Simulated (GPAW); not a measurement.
# STM contrast on 2H-CrOS monolayer

Wanted: filled- and empty-state images of 2H-CrOS monolayer, with its work function.

Main program and level: GPAW 26.7.0; GPAW, PAW setups; layer in a repeated cell with vacuum, relaxation of atoms and in-plane cell, in the first sound run; inputs show where later runs differ.

### Step 1. Starting point

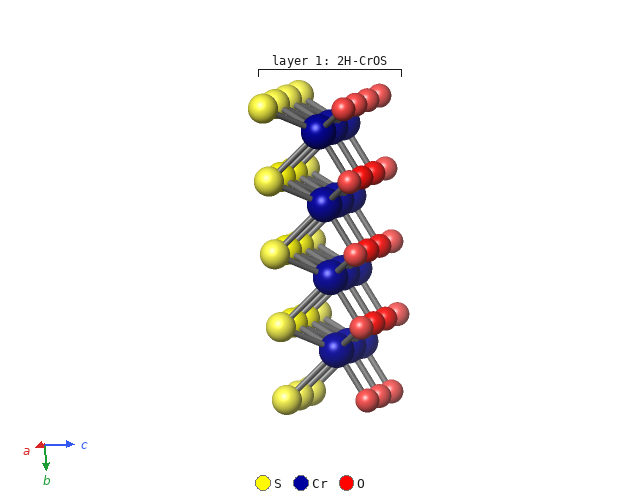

The starting structure, seen from the side, with the c axis across the page (sulfur yellow, chromium blue, oxygen red). 2×3×1 cells are drawn. Some periodic images of atoms are drawn too.

The cell holds 3 atoms: 1 S, 1 Cr and 1 O. Its edges and angles: a = 2.842 Å, b = 2.842 Å, c = 20.660 Å, α = 90.0°, β = 90.0°, γ = 120.0°. Vacuum lies along c.

Coordinates:

```
S Cr O
1.0
     2.84178    0.00000    0.00000
    -1.42089    2.46106    0.00000
     0.00000    0.00000   20.65990
S Cr O
1 1 1
Cartesian
  0.0000 1.6407 9.0000
  0.0000 0.0000 10.6417
  0.0000 1.6407 11.6599
```

### Step 2. Relaxing the atoms

Forces are removed first; all later runs use this geometry.

run.py reads:

```python
import json
import numpy as np
from ase import Atoms
from ase.filters import FrechetCellFilter
from ase.optimize import BFGS
from gpaw import GPAW, PW

slab = Atoms(
    ['S', 'Cr', 'O'],
    positions=[
        [-0.00000, 1.64070, 9.00000],
        [0.00000, 0.00000, 10.64169],
        [-0.00000, 1.64070, 11.65995]],
    cell=[[2.84178, 0.0, 0.0], [-1.42089, 2.46106, 0.0], [0.0, 0.0, 20.6599]],
    pbc=[True, True, True])

slab.calc = GPAW(mode=PW(600), xc='PBE', kpts={'size': (12, 12, 1), 'gamma': True},
                 occupations={'name': 'fermi-dirac', 'width': 0.05}, nbands='160%',
                 convergence={'density': 1e-05}, maxiter=200,
                 symmetry={'tolerance': 1e-3}, txt='slab.txt')
result = {}
# The in-plane cell is free; stress needs a cell that repeats along all three vectors
path = []
opt = BFGS(FrechetCellFilter(slab, mask=[1, 1, 0, 0, 0, 1]), maxstep=0.2)
opt.attach(lambda: path.append((slab.get_potential_energy(), slab.positions.tolist(), slab.get_forces().tolist())))
result['relaxed'] = bool(opt.run(fmax=0.02, steps=45))
result['path'] = path
result['cell'] = slab.cell.tolist()
print('in-plane lattice', slab.cell.cellpar().round(4)[[0, 1, 5]])
energy = slab.get_potential_energy()
fermi = slab.calc.get_fermi_level()
v = slab.calc.get_electrostatic_potential().mean((0, 1)) - fermi
n = slab.calc.get_pseudo_density().mean((0, 1))
L = slab.cell[2, 2]
z = np.arange(len(v)) * L / len(v)
low, high = slab.positions[:, 2].min(), slab.positions[:, 2].max()
below, above = np.interp([low - 6.8, high + 6.8], z, v)
slopes = [np.interp(x, z, np.gradient(v, z)) for x in (low - 6.8, high + 6.8)]
eps = np.array([[slab.calc.get_eigenvalues(k, s) for k in range(len(slab.calc.get_ibz_k_points()))]
                for s in range(slab.calc.get_number_of_spins())]) - fermi
top, bottom = eps[eps < 0].max(), eps[eps > 0].min()
dipole = slab.get_dipole_moment()[2]
print(f'energy {energy:.4f} eV, Fermi level {fermi:.4f} eV, dipole {dipole:.5f} e A')
print(f'potential 6.8 A off the faces, from the Fermi level: lower {below:.4f} eV, upper {above:.4f} eV')
print(f'slope of the potential there: lower {slopes[0]:.5f}, upper {slopes[1]:.5f} eV/A')
print(f'nearest levels on the mesh: {top:.4f} and {bottom:.4f} eV')
print('magnetic moment', round(slab.get_magnetic_moment(), 3))
result.update(energy=energy, fermi=fermi, dipole=dipole, below=below, above=above, slopes=slopes, edges=[top, bottom],
              z=z.tolist(), v=v.tolist(), n=n.tolist(), positions=slab.positions.tolist(),
              forces=slab.get_forces(apply_constraint=False).tolist(), moments=slab.get_magnetic_moments().tolist())
json.dump(result, open('result.json', 'w'))
```

Started as:

```
$ OMP_NUM_THREADS=1 OPENBLAS_NUM_THREADS=1 python run.py
```

What it wrote:

```text
Step          Energy          fmax
BFGS:    0      -21.653690        1.677249
BFGS:    1      -21.700735        0.886621
BFGS:    2      -21.714658        0.292163
BFGS:    3      -21.716078        0.126415
BFGS:    4      -21.716086        0.088760
BFGS:    5      -21.714414        0.064469
BFGS:    6      -21.713693        0.056452
BFGS:    7      -21.712927        0.031487
BFGS:    8      -21.712816        0.011386
in-plane lattice [  2.8215   2.8215 119.9999]
energy -21.7123 eV, Fermi level -2.2285 eV, dipole -0.12276 e A
potential 6.8 A off the faces, from the Fermi level: lower 5.4245 eV, upper 6.1121 eV
slope of the potential there: lower -0.15609, upper -0.15585 eV/A
nearest levels on the mesh: -0.1300 and 0.1582 eV
magnetic moment 0.0
```

It took 82 s on 1 thread of AMD EPYC 9R45 (Zen 5), shared host; peak memory 0.35 GiB.

This run has no spin polarisation, although Cr can carry a moment.

Numbers from this step:

| Property | Result |
| --- | --- |
| dipole along the normal | -0.1228 e·Å |
| levels nearest the Fermi level on the mesh | -0.1300, 0.1582 eV from the Fermi level |

The electrostatic potential energy of an electron (without an applied field's), less the Fermi level, planar mean oscillates, so the rows of the table below give means over windows of 2 Å about each position, cut where the curve ends. Its maxima inside the range that stand out by 2 % of the span (Å: eV): 9.8: -6.39, 11.3: -8.20, 13.4: 6.85. Its minima: 9.0: -26.1, 10.6: -19.7, 11.6: -12.2.

Electrostatic potential energy of an electron (without an applied field's), less the Fermi level, planar mean against z; means over each step:

| z (Å) | electrostatic potential energy of an electron (without an applied field's), less the Fermi level, planar mean (eV) |
| --- | --- |
| 0 | 5.69 |
| 2 | 5.46 |
| 4 | 5.15 |
| 6 | 4.82 |
| 8 | -2.75 |
| 10 | -14.6 |
| 12 | -2.31 |
| 14 | 6.78 |
| 16 | 6.50 |
| 18 | 6.19 |
| 20 | 5.91 |

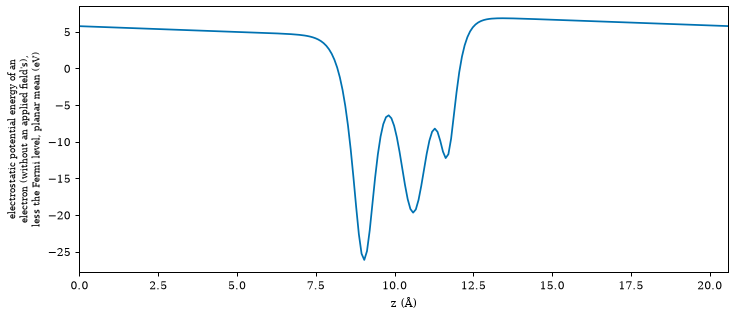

Electrostatic potential energy of an electron (without an applied field's), less the Fermi level, planar mean, plotted against z.

The pseudo valence density, planar mean oscillates, so the rows of the table below give means over windows of 2 Å about each position, cut where the curve ends. Its maxima inside the range that stand out by 2 % of the span (Å: e/Å³): 8.8: 0.509, 9.5: 0.599, 10.7: 0.681, 11.7: 1.05. Its minima: 9.0: 0.469, 10.0: 0.476, 11.0: 0.594.

Pseudo valence density, planar mean against z; means over each step:

| z (Å) | pseudo valence density, planar mean (e/Å³) |
| --- | --- |
| 4 | 1.7e-6 |
| 6 | 9.3e-4 |
| 8 | 0.212 |
| 10 | 0.567 |
| 12 | 0.523 |
| 14 | 0.00225 |
| 16 | 2.3e-6 |

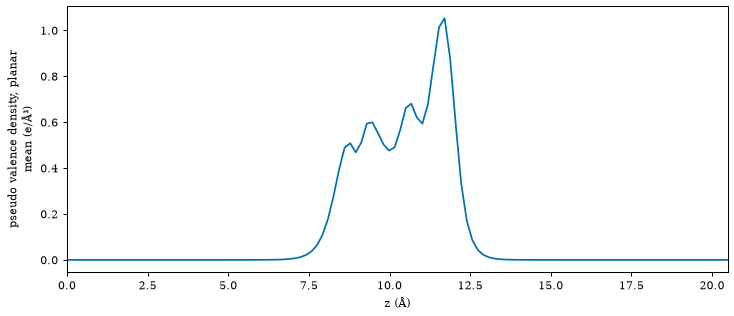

Pseudo valence density, planar mean, plotted against z.

The relaxation lowered the energy of the cell by 0.0627 eV (energies extrapolated to zero smearing; the optimiser's log prints free energies). The largest force left on a free atom is 0.011 eV/Å.

### Step 3. The slab's potential

With the geometry fixed, the planar mean of the potential gives the vacuum level on each side.

This step: GPAW, PAW setups; slab in vacuum (GPAW 26.7.0).

run.py reads:

```python
import json
import numpy as np
from ase import Atoms
from ase.dft.stm import STM
from gpaw import GPAW, PW

slab = Atoms(
    ['S', 'Cr', 'O'],
    positions=[
        [0.00000, 1.62901, 9.00000],
        [-0.00000, 0.00000, 10.56753],
        [0.00000, 1.62901, 11.65152]],
    cell=[[2.82154, 0.0, 0.0], [-1.41077, 2.44353, 0.0], [0.0, 0.0, 20.6515]],
    pbc=[True, True, False])

slab.calc = GPAW(mode=PW(500), xc='PBE', kpts={'size': (12, 12, 1), 'gamma': True},
                 occupations={'name': 'fermi-dirac', 'width': 0.05}, nbands='160%',
                 convergence={'density': 1e-05}, maxiter=200,
                 poissonsolver={'dipolelayer': 'xy'},
                 symmetry={'tolerance': 1e-3}, txt='slab.txt')
result = {}
energy = slab.get_potential_energy()
fermi = slab.calc.get_fermi_level()
v = slab.calc.get_electrostatic_potential().mean((0, 1)) - fermi
n = slab.calc.get_pseudo_density().mean((0, 1))
L = slab.cell[2, 2]
z = np.arange(len(v)) * L / len(v)
low, high = slab.positions[:, 2].min(), slab.positions[:, 2].max()
below, above = np.interp([low - 6.8, high + 6.8], z, v)
slopes = [np.interp(x, z, np.gradient(v, z)) for x in (low - 6.8, high + 6.8)]
eps = np.array([[slab.calc.get_eigenvalues(k, s) for k in range(len(slab.calc.get_ibz_k_points()))]
                for s in range(slab.calc.get_number_of_spins())]) - fermi
top, bottom = eps[eps < 0].max(), eps[eps > 0].min()
dipole = slab.get_dipole_moment()[2]
print(f'energy {energy:.4f} eV, Fermi level {fermi:.4f} eV, dipole {dipole:.5f} e A')
print(f'potential 6.8 A off the faces, from the Fermi level: lower {below:.4f} eV, upper {above:.4f} eV')
print(f'slope of the potential there: lower {slopes[0]:.5f}, upper {slopes[1]:.5f} eV/A')
print(f'nearest levels on the mesh: {top:.4f} and {bottom:.4f} eV')
print('magnetic moment', round(slab.get_magnetic_moment(), 3))
result.update(energy=energy, fermi=fermi, dipole=dipole, below=below, above=above, slopes=slopes, edges=[top, bottom],
              z=z.tolist(), v=v.tolist(), n=n.tolist(), positions=slab.positions.tolist(),
              forces=slab.get_forces(apply_constraint=False).tolist(), moments=slab.get_magnetic_moments().tolist())

# Images need the states of the whole zone, up to time reversal
slab.calc = slab.calc.fixed_density(symmetry={'point_group': False}, txt='states.txt', nbands='250%',
                                    convergence={'bands': 'CBM+1.3'})
stm = STM(slab)
result['stm'] = []
for bias in [-1.0, 1.0]:
    height = high + 4.0
    current = stm.get_averaged_current(bias, height)
    x, y, h = stm.scan(bias, current)
    i, f = divmod(height / L * stm.ldos.shape[2], 1)
    I = abs((1 - f) * stm.ldos[:, :, int(i)] + f * stm.ldos[:, :, int(i) + 1])
    print(f'bias {bias} V: mean current at 4.0 A {current:.4e}, corrugation {np.ptp(h):.4f} A')
    result['stm'].append(dict(bias=bias, current=current, h=(h - high).tolist(), I=I.tolist()))
json.dump(result, open('result.json', 'w'))
```

What it wrote:

```text
energy -21.3594 eV, Fermi level -2.2493 eV, dipole -0.09706 e A
potential 6.8 A off the faces, from the Fermi level: lower 4.5286 eV, upper 7.0730 eV
slope of the potential there: lower -0.00116, upper 0.00071 eV/A
nearest levels on the mesh: -0.1246 and 0.1525 eV
magnetic moment 0.0
bias -1.0 V: mean current at 4.0 A 3.8173e-07, corrugation 0.3331 A
bias 1.0 V: mean current at 4.0 A 1.0966e-07, corrugation 0.3455 A
```

It took 36 s on 1 thread; peak memory 0.38 GiB.

This step gave:

| Item | Value |
| --- | --- |
| dipole along the normal | -0.09706 e·Å |
| levels nearest the Fermi level on the mesh | -0.1246, 0.1525 eV from the Fermi level |
| upper work function | 7.073 eV |
| lower work function | 4.529 eV |
| corrugation -1 | 0.3331 Å |
| corrugation 1 | 0.3455 Å |

Electrostatic potential energy of an electron (without an applied field's), less the Fermi level, planar mean against z:

| z (Å) | electrostatic potential energy of an electron (without an applied field's), less the Fermi level, planar mean (eV) |
| --- | --- |
| 0 | 5.80 |
| 2 | 4.53 |
| 4 | 4.53 |
| 6 | 4.52 |
| 8 | 1.74 |
| 10 | -8.61 |
| 12 | -1.30 |
| 14 | 7.07 |
| 16 | 7.07 |
| 18 | 7.07 |
| 20 | 7.07 |

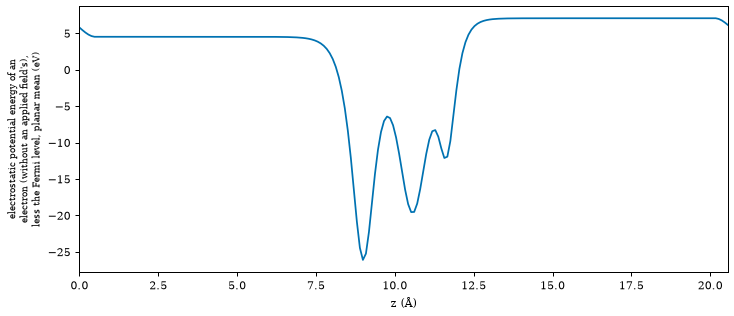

Electrostatic potential energy of an electron (without an applied field's), less the Fermi level, planar mean against z.

The pseudo valence density, planar mean oscillates, so the rows of the table below give means over windows of 2 Å about each position, cut where the curve ends. Its maxima inside the range that stand out by 2 % of the span (Å: e/Å³): 8.8: 0.499, 9.4: 0.607, 10.5: 0.676, 11.7: 1.05. Its minima: 9.0: 0.470, 9.9: 0.477, 10.9: 0.597.

Pseudo valence density, planar mean against z; means over each step:

| z (Å) | pseudo valence density, planar mean (e/Å³) |
| --- | --- |
| 4 | 2.5e-6 |
| 6 | 0.00107 |
| 8 | 0.219 |
| 10 | 0.569 |
| 12 | 0.514 |
| 14 | 0.00191 |
| 16 | 2.6e-6 |

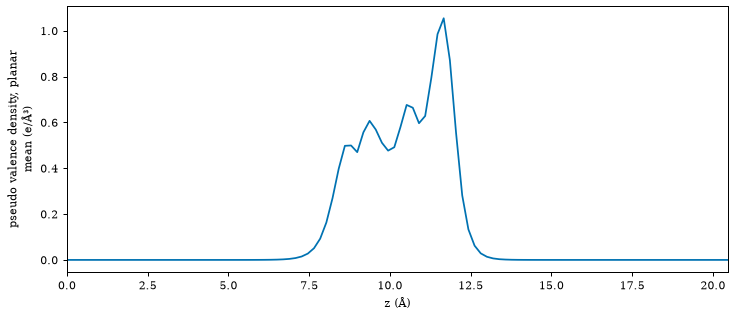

Pseudo valence density, planar mean, plotted against z.

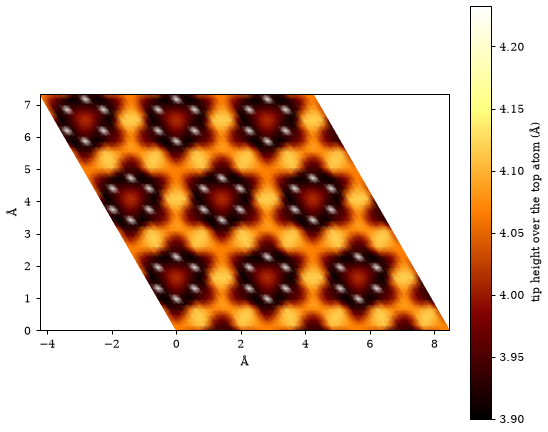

Tip height over the top atom over a1 and a2. Sample bias -1 V, constant current at the mean current 4.0 Å over the top atom. The cell is repeated, with its origin at the lower left corner.

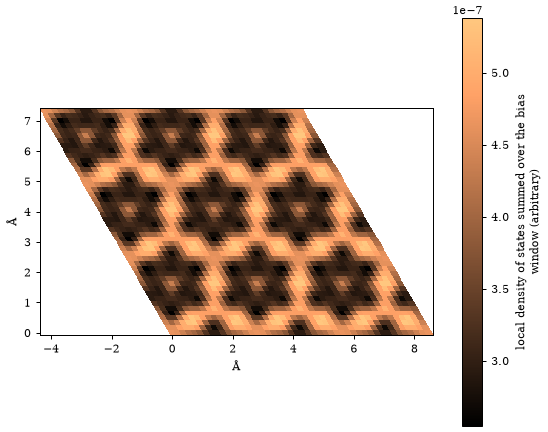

Local density of states summed over the bias window over a1 and a2. Sample bias -1 V, constant height 4.0 Å over the top atom. The cell is repeated, with its origin at the lower left corner.

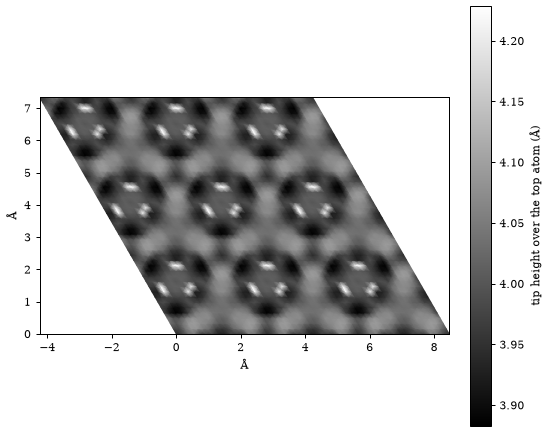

Tip height over the top atom over a1 and a2. Sample bias 1 V, constant current at the mean current 4.0 Å over the top atom. The cell is repeated, with its origin at the lower left corner.

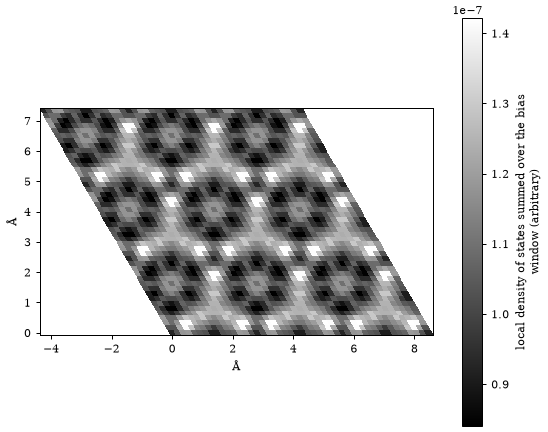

Local density of states summed over the bias window over a1 and a2. Sample bias 1 V, constant height 4.0 Å over the top atom. The cell is repeated, with its origin at the lower left corner.

The potential is flat to 0.001 eV/Å where it is read, so the vacuum is wide enough.

### Step 4. A changed run

One more run, with changed settings.

run.py: that of step 3 with these lines changed.

```diff
@@ -3,3 +3,2 @@
 from ase import Atoms
-from ase.dft.stm import STM
 from gpaw import GPAW, PW
@@ -16,4 +15,4 @@
 slab.calc = GPAW(mode=PW(500), xc='PBE', kpts={'size': (12, 12, 1), 'gamma': True},
-                 occupations={'name': 'fermi-dirac', 'width': 0.05}, nbands='160%',
-                 convergence={'density': 1e-05}, maxiter=200,
+                 occupations={'name': 'fermi-dirac', 'width': 0.05}, nbands='80%',
+                 convergence={'density': 1e-05}, maxiter=50,
                  poissonsolver={'dipolelayer': 'xy'},
@@ -42,16 +41,2 @@
               forces=slab.get_forces(apply_constraint=False).tolist(), moments=slab.get_magnetic_moments().tolist())
-
-# Images need the states of the whole zone, up to time reversal
-slab.calc = slab.calc.fixed_density(symmetry={'point_group': False}, txt='states.txt', nbands='250%',
-                                    convergence={'bands': 'CBM+1.3'})
-stm = STM(slab)
-result['stm'] = []
-for bias in [-1.0, 1.0]:
-    height = high + 4.0
-    current = stm.get_averaged_current(bias, height)
-    x, y, h = stm.scan(bias, current)
-    i, f = divmod(height / L * stm.ldos.shape[2], 1)
-    I = abs((1 - f) * stm.ldos[:, :, int(i)] + f * stm.ldos[:, :, int(i) + 1])
-    print(f'bias {bias} V: mean current at 4.0 A {current:.4e}, corrugation {np.ptp(h):.4f} A')
-    result['stm'].append(dict(bias=bias, current=current, h=(h - high).tolist(), I=I.tolist()))
 json.dump(result, open('result.json', 'w'))
```

What it wrote:

```text
ValueError: Too few bands!  Electrons: 18.0, bands: 80%
```

Elapsed: 0.46 s, on 1 thread; peak memory 0.11 GiB.

The program refused the input before any cycle.

The program's message: “ValueError: Too few bands! Electrons: 18.0, bands: 80%”

The change that led to it: nbands = "80 % of the filled bands".

### Step 5. Results

| Property | Result |
| --- | --- |
| work function, upper and lower face | 7.073 and 4.529 eV |
| dipole along the normal | -0.0971 e Å |
| corrugation at -1 V | 0.333 Å as printed, 0.14 Å or less without short-wave noise |
| corrugation at 1 V | 0.346 Å as printed, 0.063 Å or less without short-wave noise |

What this shows: At -1 V and 1 V GPAW's map carries short-wave noise, which can't be real at this height: without waves under 1.5 Å it spans 0.14 Å against 0.33 Å printed and 0.063 Å against 0.35 Å printed. The reading below uses the filtered value, which may still be too high. The corrugation at constant current is largest at -1 V, where the tip height varies by 0.14 Å over the cell. Negative sample bias images filled states, positive bias empty ones. The two faces differ by 2.5 eV, the step that the slab's dipole makes (e p/(ε0 A) gives 2.5 eV), so the dipole layer is needed. The images are of Tersoff-Hamann type: an s-wave tip, no tip-sample forces, heights closer than in a microscope. The relaxation of atoms and cell ran in a fully periodic cell without the dipole layer, so the atoms of this polar layer felt a small spurious field. The runs had no spin polarisation, so a magnetic state, which thin layers of d-metal atoms can have, wasn't tested. The layer's cell and atoms come from the relaxation; spin-orbit coupling and temperature are left out.

[Logs are printed without paths, hosts, clocks, repeated set-up lines and the standing remarks that a program may print on its own settings, such as how far it seeks lower states.]

[Hosts, paths, dates, database ids (printed as entryN), source tags and the programs' standing remarks are cut or masked in the printed files.]
